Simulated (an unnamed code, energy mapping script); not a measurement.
# TiBr2 monolayer: J from the energies of magnetic orders (0.25 electrons a magnetic atom)

How strongly do the moments of TiBr2 monolayer couple under PBE+U (2.55 eV)? The plan is to run several orders and fit a Heisenberg model.

Method: PBE with U = 2.55 eV on Ti d, ortho-atomic projectors; plane waves, U on orthogonalised atomic orbitals unless named otherwise, collinear spin, no spin–orbit coupling, in the unnamed code.

In doubt: warnings of the run leave room for a lower electronic state (step 4), so energies may not be the lowest and differences between runs may mislead.

## (1) The structure

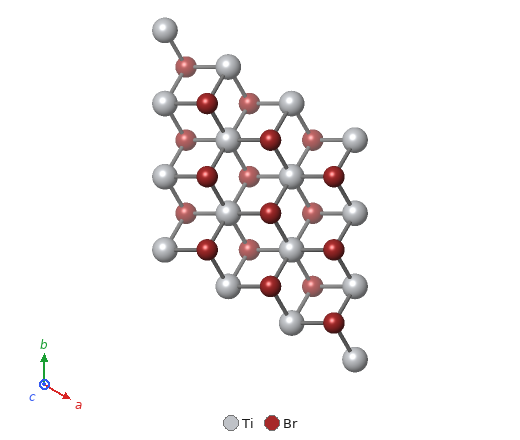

The starting structure, seen from above (titanium light grey, bromine red). 3×3×1 cells are drawn. Some periodic images of atoms are drawn too.

The cell holds 3 atoms: 1 Ti and 2 Br. Cell: a = 3.629 Å, b = 3.629 Å, c = 18.246 Å, α = 90.0°, β = 90.0°, γ = 120.0°. It derives from TiBr2. one layer cut from the bulk crystal, unrelaxed, 15 A of vacuum. Vacuum lies along c.

Coordinates:

```cif
data_structure
_symmetry_space_group_name_H-M 'P 1'
_symmetry_Int_Tables_number 1
_cell_length_a 3.6290
_cell_length_b 3.6290
_cell_length_c 18.2460
_cell_angle_alpha 90.000
_cell_angle_beta 90.000
_cell_angle_gamma 120.000
_cell_volume 208.10
loop_
_atom_site_label
_atom_site_type_symbol
_atom_site_fract_x
_atom_site_fract_y
_atom_site_fract_z
_atom_site_occupancy
Ti1 Ti 0.00000 0.00000 0.50000 1
Br2 Br 0.66667 0.33333 0.58895 1
Br3 Br 0.33333 0.66667 0.41105 1
```

This cell differs from the given one by: 0.25 electrons a magnetic atom. The charge is balanced by a uniform background.

A Hubbard U penalises fractional filling of the shell. It raises the cost of virtual hops to the neighbours, so couplings that rest on such hops usually weaken.

## (2) Seed run in the crystal's own cell

A corrected shell can settle in several orbital fillings. One parallel run, with an occupation width a fifth wider than the orders use, therefore is to supply the occupation matrices. All orders start from them.

input.yaml reads:

```yaml
crystal:
  lattice:
    - [3.62899989, 0.0, 0.0]
    - [-1.814499945, 3.142806095, 0.0]
    - [0.0, 0.0, 18.246]
  atoms:
    - { symbol: Ti, position: [0.0, 0.0, 0.5], spin: 1.0 }
    - { symbol: Br, position: [0.666666667, 0.333333333, 0.588951] }
    - { symbol: Br, position: [0.333333333, 0.666666667, 0.411049] }
magnetization:
  spin_polarized: true
total_charge: -0.25
kpoints:
  mp_grid: { grid: [11, 11, 1] }
hamiltonian:
  xc: pbe
  hubbard:
    sites: [{ species: Ti, l: d, u_eff: 2.55 }]
    projectors: ortho-atomic
scf:
  occupations: { method: fermi_dirac, width: 0.084 }
output:
  eigenvalues: true
```

Command:

```bash
> dft run input.yaml --threads 4 --pin off --max-ram 8192MiB --backend cpu --events-out ev --progress --plain --runs-dir out
```

Numbers of over 12 decimals in the logs are rounded to 6 here.

The log of the run:

```text
Engine: dft, aarch64-unknown-linux-gnu
Pseudopotentials: kind: paw
Pseudopotential: Ti, paw, valence charge 12, recommended cutoff 420 eV (normal), Ti.paw
Pseudopotential: Br, paw, valence charge 7, recommended cutoff 420 eV (normal), Br.paw
Functional definition: PBE
  parameter kappa = 0.804
  parameter beta = 0.066725
  exchange = pbe_x(kappa = kappa, mu = beta*pi^2/3)
  correlation = pbe_c(beta = beta)
Crystal: 3 atoms, lattice volume = 208.100 Å³
Basis set: ecut = 420 eV, 4021 PW (Γ)
Bands: 18, of which v1, the nominal top of the filled ones, is band 13 counted from 1 (12 counted from 0)
Symmetry: 12 space group operations
Space group: P-3m1 (ITA 164), of the structure as read, at distance tolerance 5.9e-5 Å
Magnetic group: BNS 164.85 (UNI 1315), of the structure as read, at distance tolerance 5.9e-5 Å
k-points: 16 of 121
Non-local potential: Ti, projectors of the file, l = 0: 3, l = 1: 2, l = 2: 3, l = 3: 1
Non-local potential: Br, projectors of the file, l = 0: 2, l = 1: 2, l = 2: 2
PAW form: soft (Blöchl's): semilocal exchange-correlation on the pseudo side does not see the compensation charge
PAW one-centre angular grid: Ti, 590 points (default); XC on 64 Gauss nodes
PAW one-centre angular grid: Br, 110 points (default); XC on 64 Gauss nodes
Initial density: superposition of atomic densities (neutral atoms scaled as one to the charged cell's electrons: chi_scale 0, normalization atom)
Starting moments: Σ|m| = 1 μB on 1 of 3 sites
Initial wavefunctions: pseudopotential atomic-orbital guess
Functional: x = pbe(κ = 0.804, μ = 0.219515), c = pbe(β = 0.066725)
SCF iter   1: F=—  HF=-8067.171442 eV  |F-HF|=—  |Δ(HF+E_count)|=         —  Δρ=2.84e-2 (↑2.84e-2 ↓1.45e-2)  dr2=3.11e1  dr2_m=1.38e-1  M=0.954 μB ∫|m|=0.992 μB  β_m=0.30  ethr=3.10e-3  ⟨swp⟩=7.8  Hψ=7656  notcnv=0
automatic band count: the SCF goes on with 22 bands, as 18 were too few: the levels above may hold too much charge
preconditioner: auto → none  [metal: Δε(μ)=0.019 eV  Ē_g=7.185 eV  σ=0.084 eV  W_gap=0.06  n_scr=10 (ndim 8)  ℏωp=9.7 eV  f_vac=0.618  D(μ)=3.37/eV (n_scr^D=8)  sad-step TF]
SCF iter   2: F=—  HF=-8066.504034 eV  |F-HF|=—  |Δ(HF+E_count)|=   6.67e-1  Δρ=9.51e-3 (↑9.51e-3 ↓9.38e-3)  dr2=6.23e0  dr2_m=1.08e-1  M=1.537 μB ∫|m|=1.574 μB  β_m=1.00  ethr=3.10e-3  ⟨swp⟩=3.1  Hψ=1821  notcnv=0  defer=11
SCF iter   3: F=—  HF=-8066.866459 eV  |F-HF|=—  |Δ(HF+E_count)|=   3.62e-1  Δρ=1.98e-2 (↑1.98e-2 ↓4.94e-3)  dr2=1.44e0  dr2_m=2.50e-1  M=2.241 μB ∫|m|=2.285 μB  β_m=1.00  ethr=3.10e-3  ⟨swp⟩=4.7  Hψ=2025  notcnv=0  defer=9
[...]
Mixer restart at iter 34: flushing history
SCF iter  35: F=-8067.389637 eV  HF=-8067.389637 eV  |F-HF|=5.22e-8  |Δ(HF+E_count)|=   1.41e-7  Δρ=1.93e-6 (↑1.93e-6 ↓4.06e-7)  dr2=9.52e-8  dr2_m=1.44e-9  M=2.143 μB ∫|m|=2.279 μB  ethr=4.96e-12  ⟨swp⟩=2.4  Hψ=2639  notcnv=0
SCF 1 converged in 35 iterations: F = -8067.389637 eV  dr2 = 9.52e-8
[...]
Bands: 22, of which v1, the nominal top of the filled ones, is band 13 counted from 1 (12 counted from 0)
Symmetry: 4 space group operations
k-points: 36 of 121
[...]
Starting moments: Σ|m| = 1 μB on 1 of 3 sites; this step starts from the density that it was given
[...]
an SCF along what the orbitals of the run's state read of its open shells (or to have them read: on a GPU, or by another smearing), with 8 of the crystal's symmetry operations given up (36 k-points in place of 16), reached no lower state that the run goes on to. This is no proof of a minimum
SCF converged after 35 iterations
an eigenvalue changed by more than its tolerance at an iteration that met the thresholds in force, so the SCF went on 2 times, its first undamped step at iteration 34: the last check found none over its tolerance
Magnetization: 2.1425 μB (14.1963 up, 12.0537 down)
Absolute magnetization: 2.2783 μB (∫|ρ↑−ρ↓|, with the PAW one-centre terms)
Spin contamination: 0.0483 ħ² per cell (⟨S²⟩ above its minimum at these occupations)
Per-site moments (μB) at R_I (Å): [(1.668302, 1.093242), (0.00285404, 1.093242), (0.00285404, 1.093242)]
Free energy (F): -8067.389637 eV
Harris-Foulkes:  -8067.389637 eV  (|F-HF|=5.22e-8)
Internal energy: -8067.367724 eV  (E = F + TS)
E sigma→0 (E₀):  -8067.378680 eV
Entropy (-TS):   -0.021913 eV (-7.304 meV/atom)
Fermi energy:    1.941315 eV
--- Per-component energies (eV) ---
  E_band       = -405.665693
  E_kinetic    = 545.229728
  E_local      = -10719.516267  (includes V_loc(G=0)·N_el)
  E_nonlocal   = 155.280565
  E_hartree    = 5072.595134
  E_xc         = -628.875855
  E_vxc        = -332.143942  (∫ρ·V_xc dr)
  E_hubbard    = 1.120209  (on-site DFT+U / exact-exchange correction)
  E_vhub       = -1.432225  (the Hubbard potential's part of the band-sum identity)
  E_paw        = -5544.007264  (= ΣΔE_a)
  E_vpaw       = -198.232384  (= ΣTr[D̂ρ^β])
  E_aug_tail   = 0.000140  (compensation charges beyond the density's cutoff)
  E_ewald      = 3050.805886
  E_smearing   = -0.021913  (= −TS)
  E_closure    = -0.000000  (closes the sum)
  E_deformation_potential = -1.133201  (in the stress; not in F)
  Σ components = -8067.389637   (vs F -8067.389637, Δ=0.00e0)
--- Band table (eV; the first three rows and the last of 32) ---
  k-point 0 ↑: bands = [... 9 lower, -2.6992, -1.7489, -1.7489, -0.2117, -0.2117, 1.6065, 1.9599, 2.8845, ... 5 higher]
  k-point 1 ↑: bands = [... 9 lower, -2.7072, -2.2190, -1.9125, -0.1768, -0.0727, 1.6705, 2.0874, 2.9630, ... 5 higher]
  k-point 2 ↑: bands = [... 9 lower, -2.7676, -2.7390, -2.2469, -0.2264, 0.2095, 1.8418, 2.4583, 3.1178, ... 5 higher]
  k-point 15 ↓: bands = [... 9 lower, -3.7056, -3.3243, -3.2756, 3.8897, 4.5032, 4.5273, 4.7137, 4.8330, ... 5 higher]
Occupation matrices written to <dir>
```

Wall time 27 s (4 threads of Arm Neoverse V1, shared host); peak memory 0.99 GiB; 1.7 min of CPU time.

This step gave:

* final state: ferromagnetic
* electrons in the corrected shells: 2.881 e
* largest moment: 1.668 μB

## (3) Order 1: parallel, cell A of 6 atoms

Each cell gets its own parallel run on the same mesh, so that most of the mesh error cancels in the differences.

input.yaml reads:

```yaml
crystal:
  lattice:
    - [3.62899989, 0.0, 0.0]
    - [-3.62899989, 6.28561219, 0.0]
    - [0.0, 0.0, 18.246]
  atoms:
    - { symbol: Ti, position: [0.0, 0.0, 0.5], spin: 1.0 }
    - { symbol: Ti, position: [0.0, 0.5, 0.5], spin: 1.0 }
    - { symbol: Br, position: [0.666666667, 0.166666666, 0.588951] }
    - { symbol: Br, position: [0.666666667, 0.666666667, 0.588951] }
    - { symbol: Br, position: [0.333333333, 0.333333334, 0.411049] }
    - { symbol: Br, position: [0.333333333, 0.833333333, 0.411049] }
magnetization:
  spin_polarized: true
total_charge: -0.5
kpoints:
  mp_grid: { grid: [12, 6, 1] }
hamiltonian:
  xc: pbe
  hubbard:
    sites:
      - { species: Ti, l: d, u_eff: 2.55 }
      - { site: 0, l: d, u_eff: 2.55, starting_ns: [{ spin: up, occupation_matrix: ti1_major }, { spin: down, occupation_matrix: ti1_minor }] }
      - { site: 1, l: d, u_eff: 2.55, starting_ns: [{ spin: up, occupation_matrix: ti1_major }, { spin: down, occupation_matrix: ti1_minor }] }
    projectors: ortho-atomic
    occupation_matrices:
      ti1_major:
        matrix:
          - [0.252, 0.0, 0.0, 0.0, 0.0]
          - [0.0, 0.477, 0.0, 0.0, 0.391]
          - [0.0, 0.0, 0.477, 0.391, 0.0]
          - [0.0, 0.0, 0.391, 0.644, 0.0]
          - [0.0, 0.391, 0.0, 0.0, 0.644]
      ti1_minor:
        matrix:
          - [0.04, 0.0, 0.0, 0.0, 0.0]
          - [0.0, 0.107, 0.0, 0.0, -0.047]
          - [0.0, 0.0, 0.107, -0.047, 0.0]
          - [0.0, 0.0, -0.047, 0.066, 0.0]
          - [0.0, -0.047, 0.0, 0.0, 0.066]
scf:
  occupations: { method: fermi_dirac, width: 0.07 }
output:
  eigenvalues: true
```

The log of the run:

```text
[...]
Crystal: 6 atoms, lattice volume = 416.200 Å³
Basis set: ecut = 420 eV, 8077 PW (Γ)
Bands: 34, of which v1, the nominal top of the filled ones, is band 26 counted from 1 (25 counted from 0)
Symmetry: 8 space group operations
[...]
k-points: 25 of 72
[...]
Starting moments: Σ|m| = 2 μB on 2 of 6 sites
[...]
SCF iter   1: F=—  HF=-16134.257044 eV  |F-HF|=—  |Δ(HF+E_count)|=         —  Δρ=1.80e-2 (↑1.80e-2 ↓1.60e-2)  dr2=1.39e1  dr2_m=4.79e-1  M=3.558 μB ∫|m|=3.581 μB  β_m=1.00  ethr=3.10e-3  ⟨swp⟩=7.5  Hψ=8088  notcnv=0
[...]
SCF iter  25: F=-16134.772465 eV  HF=-16134.772464 eV  |F-HF|=9.82e-7  |Δ(HF+E_count)|=   1.18e-6  Δρ=7.24e-7 (↑7.24e-7 ↓4.70e-7)  dr2=2.22e-8  dr2_m=9.08e-10  M=4.270 μB ∫|m|=4.574 μB  ethr=1.47e-10  ⟨swp⟩=4.0  Hψ=5634  notcnv=0
SCF 1 converged in 25 iterations: F = -16134.772465 eV  dr2 = 2.22e-8
[...]
SCF converged after 25 iterations
Magnetization: 4.2696 μB (28.3848 up, 24.1152 down)
Absolute magnetization: 4.5730 μB (∫|ρ↑−ρ↓|, with the PAW one-centre terms)
[...]
Per-site moments (μB) at R_I (Å): [(1.668064, 1.093242), (1.668064, 1.093242), (0.00286815, 1.093242), (0.00286815, 1.093242), (0.00286815, 1.093242), (0.00286815, 1.093242)]
Free energy (F): -16134.772465 eV
[...]
Internal energy: -16134.742175 eV  (E = F + TS)
E sigma→0 (E₀):  -16134.757320 eV
Entropy (-TS):   -0.030290 eV (-5.048 meV/atom)
Fermi energy:    1.949585 eV
[...]
--- Specified on-site occupations, and those of the state reported ---
  electrons in the specified blocks: 5.7600 specified, 5.7611 found
  site 1 (l=d) ↓: largest change of an orbital's occupation 0.0003; electrons 0.3860 specified, 0.3858 found; spectral distance 0.0002
[...]
site 0 (l=d) ↑: largest change of an orbital's occupation 0.0003; electrons 2.4940 specified, 2.4948 found; spectral distance 0.0005
[...]
--- Band table (eV; the first three rows and the last of 50) ---
  k-point 0 ↑: bands = [... 22 lower, -1.7449, -1.7449, -0.5590, -0.2082, -0.2082, 0.8898, 1.6095, 1.9914, ... 4 higher]
  k-point 1 ↑: bands = [... 22 lower, -2.1489, -1.8849, -0.5329, -0.1752, -0.0891, 0.8289, 1.6634, 2.0996, ... 4 higher]
  k-point 2 ↑: bands = [... 22 lower, -2.6486, -2.1851, -0.4513, -0.2059, 0.1635, 0.6635, 1.8097, 2.2653, ... 4 higher]
  k-point 24 ↓: bands = [... 22 lower, -3.1178, -3.1178, 3.7516, 3.7516, 3.9750, 3.9750, 4.2669, 4.2669, ... 4 higher]
Occupation matrices written to <dir>
```

It took 37 s on 4 threads; peak memory 1.2 GiB.

Spin moment in the sphere by atom:

```tsv
atom	spin moment in the sphere (μB)
Ti1	1.67
Ti2	1.67
Br3	0.00
Br4	0.00
Br5	0.00
Br6	0.00
```

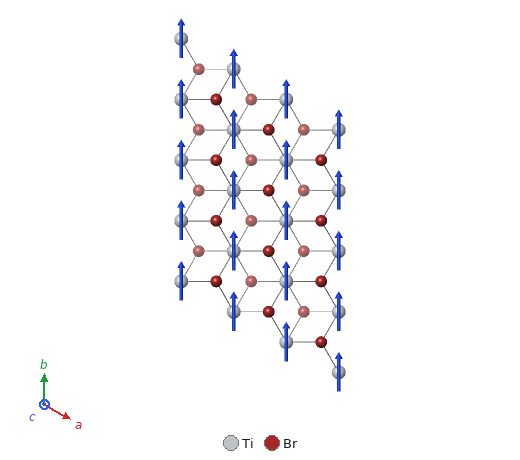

Spin moment in the sphere as arrows, the longest 1.67 μB. Up and down stand for the sign. Arrows give size and sign along the axis of quantisation, drawn up and down the page. 3×2×1 cells are drawn. Some periodic images of atoms are drawn too.

The run ends ferromagnetic.

## (4) Compensated +− start in cell A (6 atoms)

This order reverses 4 of the 6 neighbours at 3.63 Å and 4 of the 6 neighbours at 6.29 Å, counted for an average magnetic atom.

input.yaml, as its differences from that of step 3:

```diff
@@ -7,3 +7,3 @@
     - { symbol: Ti, position: [0.0, 0.0, 0.5], spin: 1.0 }
-    - { symbol: Ti, position: [0.0, 0.5, 0.5], spin: 1.0 }
+    - { symbol: Ti, position: [0.0, 0.5, 0.5], spin: -1.0 }
     - { symbol: Br, position: [0.666666667, 0.166666666, 0.588951] }
@@ -23,3 +23,3 @@
       - { site: 0, l: d, u_eff: 2.55, starting_ns: [{ spin: up, occupation_matrix: ti1_major }, { spin: down, occupation_matrix: ti1_minor }] }
-      - { site: 1, l: d, u_eff: 2.55, starting_ns: [{ spin: up, occupation_matrix: ti1_major }, { spin: down, occupation_matrix: ti1_minor }] }
+      - { site: 1, l: d, u_eff: 2.55, starting_ns: [{ spin: up, occupation_matrix: ti1_minor }, { spin: down, occupation_matrix: ti1_major }] }
     projectors: ortho-atomic
```

The log of the run:

```text
[...]
Crystal: 6 atoms, lattice volume = 416.200 Å³
Basis set: ecut = 420 eV, 8077 PW (Γ)
Bands: 34, of which v1, the nominal top of the filled ones, is band 26 counted from 1 (25 counted from 0)
Symmetry: 4 space group operations
[...]
k-points: 25 of 72
[...]
Starting moments: Σ|m| = 2 μB on 2 of 6 sites
Starting magnetic order: antiferromagnet; a translation exchanges its spin sublattices: spin-degenerate at every k-point
[...]
SCF iter   1: F=—  HF=-16134.367399 eV  |F-HF|=—  |Δ(HF+E_count)|=         —  Δρ=1.71e-2 (↑1.71e-2 ↓1.71e-2)  dr2=7.50e0  dr2_m=5.43e-1  M=0.000 μB ∫|m|=3.381 μB  β_m=1.00  ethr=3.10e-3  ⟨swp⟩=6.9  Hψ=8232  notcnv=0
[...]
SCF iter   2: F=—  HF=-16135.049579 eV  |F-HF|=—  |Δ(HF+E_count)|=   6.82e-1  Δρ=9.01e-3 (↑9.01e-3 ↓9.01e-3)  dr2=3.87e0  dr2_m=6.31e-2  M=0.000 μB ∫|m|=3.822 μB  β_m=1.00  ethr=3.10e-3  ⟨swp⟩=3.1  Hψ=3877  notcnv=0  defer=32
[...]
spin=Collinear: Resta preconditioning applied to the charge; magnetization (m = ρ↑ − ρ↓) channel mixes plain (no charge-response kernel on spin).
SCF iter   3: F=—  HF=-16134.681813 eV  |F-HF|=—  |Δ(HF+E_count)|=   3.68e-1  Δρ=4.34e-3 (↑4.34e-3 ↓4.34e-3)  dr2=5.08e-1  dr2_m=2.20e-2  M=-0.000 μB ∫|m|=4.062 μB  β_m=1.00  ethr=3.10e-3  ⟨swp⟩=3.0  Hψ=2542  notcnv=0  defer=50
[...]
SCF iter  74: F=-16134.956370 eV  HF=-16134.956370 eV  |F-HF|=9.15e-8  |Δ(HF+E_count)|=   2.68e-7  Δρ=1.33e-6 (↑1.33e-6 ↓9.59e-7)  dr2=6.23e-8  dr2_m=3.54e-9  M=0.083 μB ∫|m|=4.375 μB  ethr=1.64e-10  ⟨swp⟩=6.0  Hψ=6807  notcnv=0
SCF 1 converged in 74 iterations: F = -16134.956370 eV  dr2 = 6.23e-8
[...]
Following the negative reading down, search 1: the free energy F (with its fill's electron-count term) along its direction. At the converged state itself: F - F(close) = -8.731e-11 eV
  point 1 (+, 4.0e-4 eV away): F - F(close) = -1.636e-5 eV
  point 2 (+, 1.6e-3 eV away): F - F(close) = -4.876e-5 eV
  point 3 (+, 6.4e-3 eV away): F - F(close) = -6.485e-5 eV
  point 4 (+, 2.6e-2 eV away): F - F(close) = -2.120e-4 eV
  point 5 (+, 1.0e-1 eV away): F - F(close) = +2.064e-2 eV
  point 6 (-, 1.6e-3 eV away): F - F(close) = -6.053e-5 eV
  point 7 (-, 6.4e-3 eV away): F - F(close) = -2.430e-4 eV
  point 8 (-, 2.6e-2 eV away): F - F(close) = -6.673e-4 eV
  point 9 (-, 1.0e-1 eV away): F - F(close) = +5.773e-3 eV
[...]
SCF 2 converged in 8 iterations: F = -16134.995514 eV  dr2 = 6.30e-9
[...]
WARN: hamiltonian.hubbard: on 1 of 4 specified blocks the occupation matrix of this SCF's result fails the test of the specified filling. At site 1 ↓ (sites count from 0 in the list of atoms of the cell that this SCF solves) the least filled combination of the orbitals specified full has occupation 0.580, and the fullest combination of the orbitals specified empty has occupation 0.168; the filling counts as kept wher [...]
The result is that of the SCF that stage 1 started: 0.039 eV lower in free energy than the state whose close was followed first; 89 iterations were spent on what was left
SCF converged after 8 iterations
Stability not told: the lowest value that the SCF's own minimisation read on its close, 1.1e-1 (residual 5.0e-3), is positive but too near zero to vouch for directions that it does not look along: no lower mode is shown, and none is ruled out
Magnetization: -0.2891 μB (26.1054 up, 26.3946 down)
Absolute magnetization: 4.3474 μB (∫|ρ↑−ρ↓|, with the PAW one-centre terms)
[...]
Per-site moments (μB) at R_I (Å): [(1.517774, 1.093242), (-1.710673, 1.093242), (-0.00691753, 1.093242), (0.00357664, 1.093242), (0.00357664, 1.093242), (-0.00691753, 1.093242)]
Free energy (F): -16134.995514 eV
[...]
Internal energy: -16134.978442 eV  (E = F + TS)
E sigma→0 (E₀):  -16134.986978 eV
Entropy (-TS):   -0.017072 eV (-2.845 meV/atom)
Fermi energy:    1.820877 eV
[...]
--- Specified on-site occupations, and those of the state reported ---
  electrons in the specified blocks: 5.7600 specified, 5.7942 found
[...]
--- Band table (eV; the first three rows and the last of 50) ---
  k-point 0 ↑: bands = [... 22 lower, -1.5548, -1.5307, -0.3147, 0.1627, 1.5998, 2.2034, 2.8161, 3.1753, ... 4 higher]
  k-point 1 ↑: bands = [... 22 lower, -1.8994, -1.6618, -0.2809, 0.2087, 1.7054, 2.2453, 2.9065, 3.2688, ... 4 higher]
  k-point 2 ↑: bands = [... 22 lower, -2.3940, -1.9054, -0.2487, 0.2883, 2.0193, 2.3313, 3.1416, 3.2886, ... 4 higher]
  k-point 24 ↓: bands = [... 22 lower, -3.0114, -2.9948, 0.5580, 0.6444, 2.9088, 3.4497, 3.8035, 4.1277, ... 4 higher]
Occupation matrices written to <dir>
```

Run time: 4.7 min. Hardware: 4 threads; peak memory 2 GiB; 18 min of CPU time.

Spin moment in the sphere by atom:

```tsv
atom	spin moment in the sphere (μB)
Ti1	1.52
Ti2	-1.71
Br3	-0.01
Br4	0.00
Br5	0.00
Br6	-0.01
```

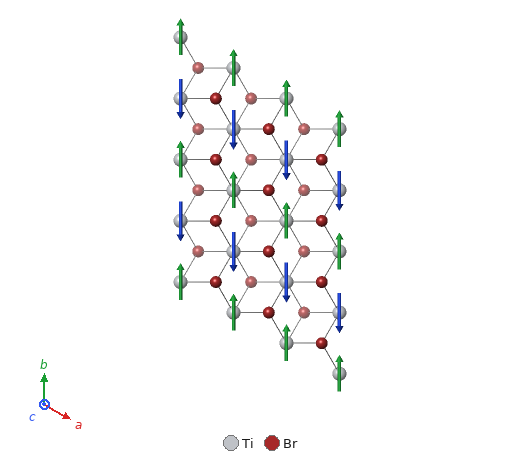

Spin moment in the sphere as arrows, the longest 1.71 μB. Up and down stand for the sign. Arrows give size and sign along the axis of quantisation, drawn up and down the page. The two directions have two colours. 3×2×1 cells are drawn. Some periodic images of atoms are drawn too.

The run ends ferrimagnetic, 114.83 meV a magnetic atom below the parallel order of its cell, a difference that unlike orbital or electronic states can set, not exchange alone (energies taken at zero occupation width, not the printed F).

(Continued in part 2 of 2.)

[Logs and program files are shortened in this print: banners, set-up blocks, solver, clock and traceback lines can be left out without a mark of their own.]

[Logs are printed without paths, hosts, clocks, repeated set-up lines and the standing remarks that a program may print on its own settings, such as how far it seeks lower states.]

[Hosts, paths, dates, database ids (printed as entryN), source tags and the programs' standing remarks are cut or masked in the printed files.]

[Where a cell is said to come from a database of computed structures, the database is the Materials Project.]
